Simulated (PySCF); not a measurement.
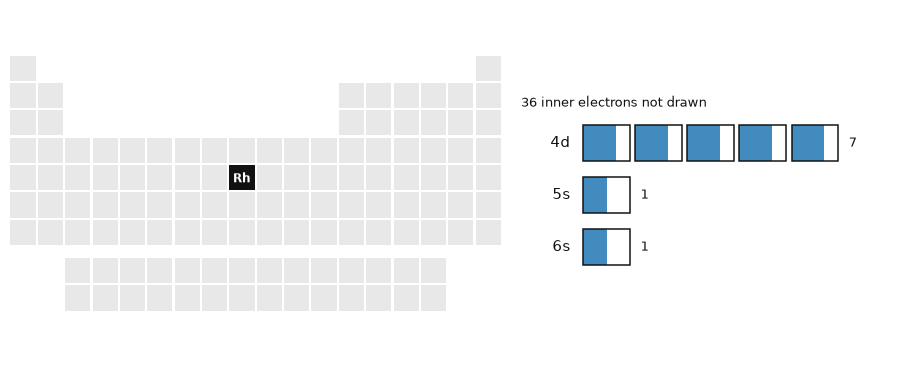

Fig. 1: Left, the place of rhodium in the periodic table; right, the outer shells of the nominal configuration: a box for each of the 2l + 1 orbitals, shaded by the share of the shell that is filled, with the electron count at the right.

## Atomic calculation for Rh

- system: Rh, configuration 1s2 2s2 2p6 3s2 3p6 3d10 4s2 4p6 4d7 5s1 6s1, multiplicity 6.
- method: unrestricted CCSD(T), ANO-RCC-VTZP, spin-free X2C-1e, Gaussian nucleus (PySCF)

### Input file
```python
from pyscf import gto, scf, dft, mp, cc
import basis_set_exchange as bse
mol = gto.M(atom="Rh 0 0 0", charge=0, spin=5, symmetry="D2h",
            basis=gto.basis.parse(bse.get_basis("ANO-RCC-VTZP", elements=["Rh"], fmt="nwchem")),
            nucmod="G")
mf = scf.UHF(mol).sfx2c1e()
mf.irrep_nelec = {'Ag': (10, 7), 'B1g': (2, 2), 'B2g': (2, 1), 'B3g': (2, 1), 'B1u': (3, 3), 'B2u': (3, 3), 'B3u': (3, 3)}
mf.kernel()
mycc = cc.CCSD(mf, frozen=18).run()
mycc.ccsd_t()
```

The script is an equivalent of what the driver set up; the driver started from orbitals of its own, so the log can be shorter than this script's would be, and it computed the properties (radii, ⟨L²⟩, response) afterwards. It held the occupations shell by shell, which the script's counts by irreducible representation don't always enforce.

### Log (extracts)
```
CC2 = 0
CCSD nocc = (np.int64(7), np.int64(2)), nmo = (50, 50)
frozen orbitals [[0, 1, 2, 3, 4, 5, 6, 7, 8, 9, 10, 11, 12, 13, 14, 15, 16, 17], [0, 1, 2, 3, 4, 5, 6, 7, 8, 9, 10, 11, 12, 13, 14, 15, 16, 17]]
max_cycle = 100
direct = 0
conv_tol = 1e-08
conv_tol_normt = 1e-06
diis_space = 8
diis_start_cycle = 0
Init t2, MP2 energy = -0.194030851267026
Init E_corr(UCCSD) = -0.194030851268234
cycle = 1  E_corr(UCCSD) = -0.194001729986453  dE = 2.91212818e-05  norm(t1,t2) = 0.0245607
cycle = 2  E_corr(UCCSD) = -0.195100270040732  dE = -0.00109854005  norm(t1,t2) = 0.00735006
cycle = 3  E_corr(UCCSD) = -0.19543340853616  dE = -0.000333138495  norm(t1,t2) = 0.00319288
cycle = 4  E_corr(UCCSD) = -0.195466554795063  dE = -3.31462589e-05  norm(t1,t2) = 0.000723767
cycle = 5  E_corr(UCCSD) = -0.195459697941706  dE = 6.85685336e-06  norm(t1,t2) = 0.000304137
cycle = 6  E_corr(UCCSD) = -0.195461468411629  dE = -1.77046992e-06  norm(t1,t2) = 6.16085e-05
cycle = 7  E_corr(UCCSD) = -0.195462080205594  dE = -6.11793964e-07  norm(t1,t2) = 1.41576e-05
cycle = 8  E_corr(UCCSD) = -0.195461835299879  dE = 2.44905714e-07  norm(t1,t2) = 5.19589e-06
cycle = 9  E_corr(UCCSD) = -0.195461836472621  dE = -1.17274218e-09  norm(t1,t2) = 4.92089e-06
cycle = 10  E_corr(UCCSD) = -0.195461849709097  dE = -1.32364753e-08  norm(t1,t2) = 5.3803e-06
cycle = 11  E_corr(UCCSD) = -0.195461854368932  dE = -4.65983496e-09  norm(t1,t2) = 8.23104e-07
UCCSD converged
E(UCCSD) = -4781.021117841282  E_corr = -0.1954618543689317
UCCSD(T) correction = -0.00572189621744802
```

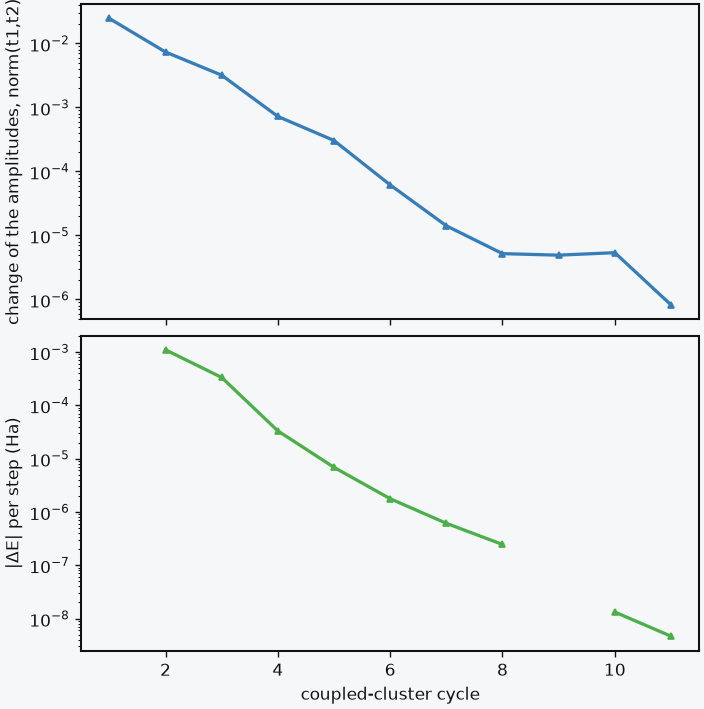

Fig. 2: Convergence: change of the amplitudes, norm(t1,t2) and change of the energy from step to step (the smallest changes aren't drawn) against the coupled-cluster cycle. The residual falls almost steadily, with no more than small rises or pauses. It goes from 0.025 to 8.2×10⁻⁷ in 11 steps.

### Results in brief

```tsv
quantity	value
outcome	converged
total energy	−4781.0268 hartree
CCSD correlation	−0.195462 hartree
(T) correction	−0.005722 hartree
CCSD energy	−4781.0211 hartree
T1 diagnostic	0.005
hardware	1 CPU thread, shared host
CPU time	4.1 s (integrals apart)
```

### Remarks

This is not the ground configuration of the species.
